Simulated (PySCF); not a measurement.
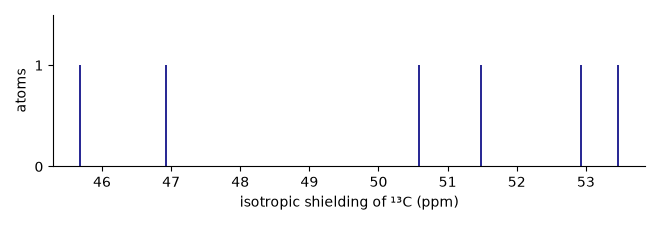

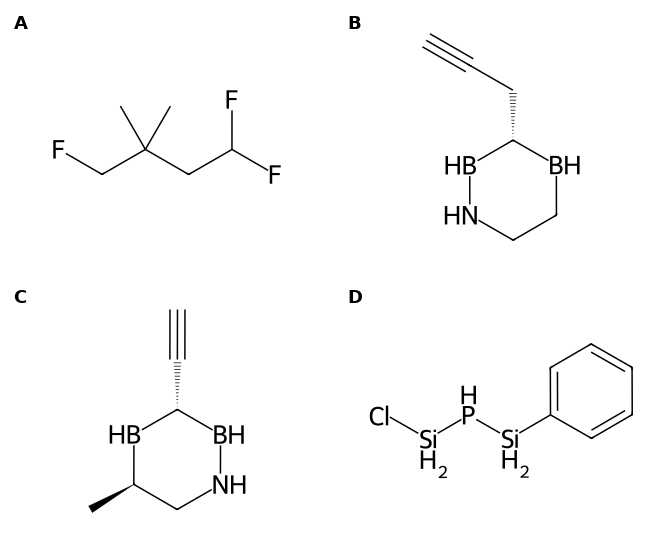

The sticks are computed shieldings of one of the molecules, for one fixed geometry (GFN2-xTB) with near-equal lines merged to their mean. Low shielding means a high chemical shift. Method: GIAO PBE0/pcSseg-1 NMR shielding, non-relativistic, gas phase (PySCF 2.14.0).

Match the spectrum to a structure.

Answer. D, `Cl[SiH2]P[SiH2]c1ccccc1`. Its 6 C atoms give lines at 45.7, 46.9, 50.6, 51.5, 52.9, 53.5 ppm.

The geometry is semi-empirical. Around B, P, Si such bond lengths and angles can be off by a tenth of an ångström or more and by several degrees, and values that hang on the shape move with them.

Run times: 4 timed runs behind this (PBE0/pcSseg-1 NMR shielding; inputs of 20 atoms) needed 70 s to 2.4 min of wall time each, on one thread of Arm Neoverse N1. The hosts were shared with other jobs.
